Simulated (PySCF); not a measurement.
C₅H₇FSi: saddle-point search

The run: saddle-point search of C₅H₇FSi, SMILES FC1([SiH3])C=CC=C1. Method and program: B3LYP-D3(BJ)/def2-SVP saddle search from the GFN2-xTB point and Hessian, gas phase (PySCF 2.14.0).

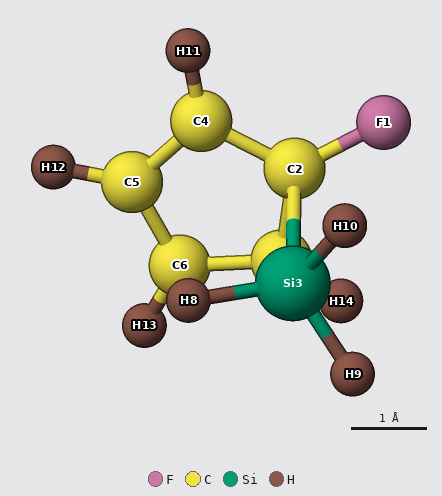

**Figure 1.** The input geometry (ball-and-stick view, seen at a tilt; atoms are numbered from 1 in the order of the input). Bond lengths as drawn: C–C 1.39 to 1.45 Å, C–F 1.35 Å, C–H 1.07 Å, C–Si 2.09 Å and H–Si 1.45 to 1.47 Å.

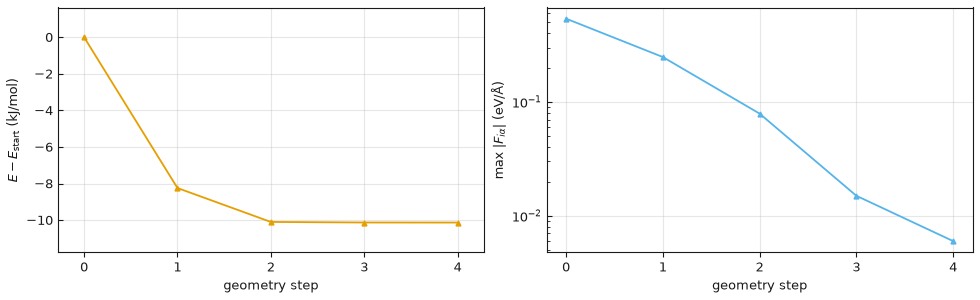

**Figure 2.** Progress of the saddle-point search, step by step (steps are counted from 0).

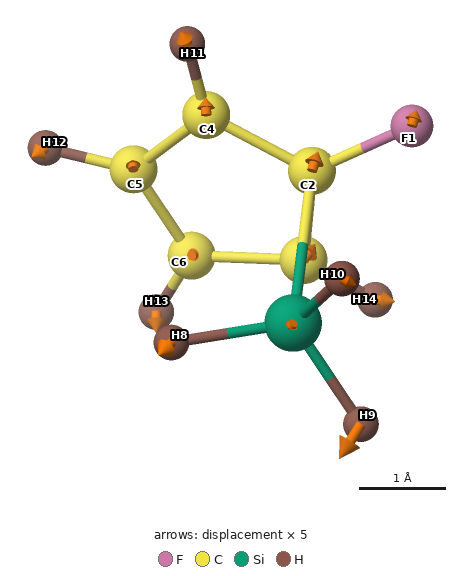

**Figure 3.** The starting structure with the displacements as orange arrows, magnified 5 times (ball-and-stick view, seen at a tilt). The two geometries are laid on each other by the best rigid fit. Over 4 geometry steps the energy falls by 10.1 kJ/mol. Largest force component: 0.54 eV/Å at the start, 0.006 eV/Å at the end. The atom that moves furthest after the best rigid fit is H9 (0.097 Å). Largest moves by element: H 0.097 Å, C 0.055 Å, F 0.041 Å, Si 0.022 Å. Among the contacts that change: C2–Si3 2.090 → 2.147 Å, Si3–H10 1.468 → 1.497 Å, Si3–H8 1.452 → 1.479 Å, C5–C6 1.391 → 1.410 Å. Among the angles that change: H8–Si3–H9 114.9° → 112.0°, C2–Si3–H9 121.8° → 124.6°. (Atoms are counted from 1 in the order of the input.)

These pictures come from the run below.

Input file
```
{"job": {"xc": "B3LYP", "basis": "def2-SVP", "kind": "refine"}, "charge": 0, "multiplicity": 1}
F      1.243620     1.214036    -1.581314
C      0.347590     0.669506    -0.725404
Si     1.445552    -0.635951     0.482731
C     -0.478403     1.405918     0.143193
C     -1.523469     0.575250     0.518772
C     -1.400870    -0.652284    -0.123189
C     -0.242000    -0.641557    -0.909258
H      0.721376    -0.711729     1.738619
H      1.943037    -1.919645    -0.019948
H      2.629759     0.228487     0.556612
H     -0.308869     2.420837     0.446937
H     -2.305062     0.841649     1.206618
H     -2.064694    -1.489811    -0.014251
H     -0.007564    -1.304706    -1.720117
```

The first line tells a small driver script what to run in PySCF; the rest is the geometry in Å.

Command:
```bash
OMP_NUM_THREADS=1 python <driver script> task.json out
```

Log
```
step      E/eV     max force
  0    -15884.21611   0.6317
  1    -15884.30158   0.3573
  2    -15884.32080   0.0932
  3    -15884.32112   0.0175
  4    -15884.32115   0.0073
```

Trajectory as extended XYZ (Å, eV, eV/Å), 5 frames, from step=0 to step=4
```
14
Properties=species:S:1:pos:R:3:forces:R:3 step=0 energy=-15884.21611
F     1.2436    1.2140   -1.5813    0.0040  -0.0430  -0.0580
C     0.3476    0.6695   -0.7254    0.4030   0.2330  -0.3780
Si    1.4456   -0.6360    0.4827   -0.1720   0.0570  -0.0680
C    -0.4784    1.4059    0.1432    0.0220   0.3430   0.0710
C    -1.5235    0.5753    0.5188   -0.2700   0.3410   0.0450
C    -1.4009   -0.6523   -0.1232   -0.0560  -0.4470  -0.1180
C    -0.2420   -0.6416   -0.9093   -0.2870   0.1210  -0.4060
H     0.7214   -0.7117    1.7386   -0.1410  -0.1400   0.5290
H     1.9430   -1.9196   -0.0199    0.2450  -0.4910  -0.0640
H     2.6298    0.2285    0.5566    0.4610   0.3020   0.0510
H    -0.3089    2.4208    0.4469    0.1650   0.5390   0.2070
H    -2.3051    0.8416    1.2066   -0.3670   0.1120   0.4480
H    -2.0647   -1.4898   -0.0143   -0.2780  -0.4950   0.1140
H    -0.0076   -1.3047   -1.7201    0.2710  -0.4310  -0.3740
14
Properties=species:S:1:pos:R:3:forces:R:3 step=1 energy=-15884.30158
F     1.2372    1.2448   -1.5891   -0.0330  -0.0320   0.0230
C     0.3366    0.7002   -0.7404    0.1980   0.1770  -0.2390
Si    1.4389   -0.6511    0.4834   -0.1100  -0.0590  -0.0690
C    -0.4964    1.4294    0.1361    0.0830   0.2050   0.0110
C    -1.5378    0.5810    0.5100   -0.1870   0.1110   0.0580
C    -1.3990   -0.6547   -0.1341   -0.1290  -0.2110  -0.0370
C    -0.2440   -0.6198   -0.9362    0.0100  -0.0170  -0.1610
H     0.7444   -0.7051    1.7732   -0.0750  -0.0210   0.2480
H     1.9181   -1.9870    0.0497    0.1000  -0.1770  -0.0350
H     2.6541    0.1999    0.5069    0.1970   0.1300   0.0140
H    -0.3212    2.4463    0.4605    0.0710   0.2270   0.0910
H    -2.3125    0.8279    1.2268   -0.1390   0.0390   0.1870
H    -2.0429   -1.5163   -0.0080   -0.0970  -0.2070   0.0610
H     0.0245   -1.2955   -1.7388    0.1100  -0.1640  -0.1520
14
Properties=species:S:1:pos:R:3:forces:R:3 step=2 energy=-15884.32080
F     1.2345    1.2422   -1.6046   -0.0040   0.0100  -0.0020
C     0.3323    0.7050   -0.7575    0.0240   0.0000   0.0020
Si    1.4323   -0.6539    0.4876    0.0020   0.0430  -0.0210
C    -0.4964    1.4396    0.1290    0.0200   0.0560   0.0040
C    -1.5450    0.5897    0.5041   -0.0530   0.0210   0.0670
C    -1.4113   -0.6542   -0.1446   -0.0530  -0.0550  -0.0150
C    -0.2579   -0.6164   -0.9579    0.0340  -0.0790  -0.0360
H     0.7413   -0.7231    1.7917   -0.0220  -0.0090   0.0200
H     1.9393   -1.9879    0.0482   -0.0020  -0.0330  -0.0100
H     2.6518    0.2118    0.5318    0.0190   0.0130   0.0000
H    -0.3025    2.4554    0.4697   -0.0050  -0.0130  -0.0090
H    -2.3068    0.8292    1.2481    0.0300  -0.0060  -0.0260
H    -2.0436   -1.5296    0.0046    0.0230   0.0270  -0.0010
H     0.0319   -1.3077   -1.7501   -0.0120   0.0260   0.0280
14
Properties=species:S:1:pos:R:3:forces:R:3 step=3 energy=-15884.32112
F     1.2325    1.2457   -1.6059    0.0020  -0.0040   0.0000
C     0.3324    0.7062   -0.7580   -0.0040   0.0020  -0.0010
Si    1.4325   -0.6532    0.4868   -0.0010  -0.0140   0.0050
C    -0.4967    1.4411    0.1280   -0.0020  -0.0110   0.0010
C    -1.5446    0.5897    0.5052    0.0010   0.0040  -0.0070
C    -1.4110   -0.6545   -0.1446    0.0040  -0.0060   0.0060
C    -0.2553   -0.6179   -0.9565   -0.0080   0.0150   0.0040
H     0.7375   -0.7275    1.7901   -0.0010   0.0070   0.0010
H     1.9367   -1.9914    0.0498    0.0010   0.0050  -0.0040
H     2.6536    0.2118    0.5328    0.0040   0.0020  -0.0020
H    -0.3040    2.4572    0.4670    0.0000   0.0030  -0.0020
H    -2.3053    0.8293    1.2486   -0.0010   0.0000   0.0020
H    -2.0407   -1.5302    0.0069    0.0010   0.0040   0.0010
H     0.0324   -1.3062   -1.7503    0.0040  -0.0080  -0.0030
14
Properties=species:S:1:pos:R:3:forces:R:3 step=4 energy=-15884.32115
F     1.2332    1.2454   -1.6050    0.0000  -0.0020  -0.0010
C     0.3326    0.7061   -0.7574    0.0020  -0.0020   0.0000
Si    1.4329   -0.6538    0.4872   -0.0010   0.0060  -0.0040
C    -0.4970    1.4412    0.1281    0.0000   0.0000   0.0000
C    -1.5449    0.5901    0.5050    0.0000  -0.0010   0.0020
C    -1.4107   -0.6546   -0.1439   -0.0020   0.0010  -0.0020
C    -0.2558   -0.6174   -0.9565    0.0000  -0.0060  -0.0020
H     0.7364   -0.7270    1.7897    0.0020   0.0010   0.0030
H     1.9365   -1.9906    0.0463    0.0000  -0.0020   0.0010
H     2.6548    0.2105    0.5337    0.0000   0.0000   0.0000
H    -0.3053    2.4580    0.4657    0.0010   0.0010   0.0000
H    -2.3057    0.8294    1.2486    0.0000   0.0010  -0.0010
H    -2.0402   -1.5303    0.0078    0.0000   0.0010   0.0010
H     0.0334   -1.3070   -1.7491   -0.0020   0.0010   0.0040
```

Summary

| quantity | value |
| --- | --- |
| outcome | converged |
| total energy | −583.738040 hartree |
| hardware | 1 CPU thread, shared host |
| wall time | 57 s |
| peak memory | 0.58 GiB |

Hardware: one thread of Arm Neoverse V1. The machine was shared with other jobs.
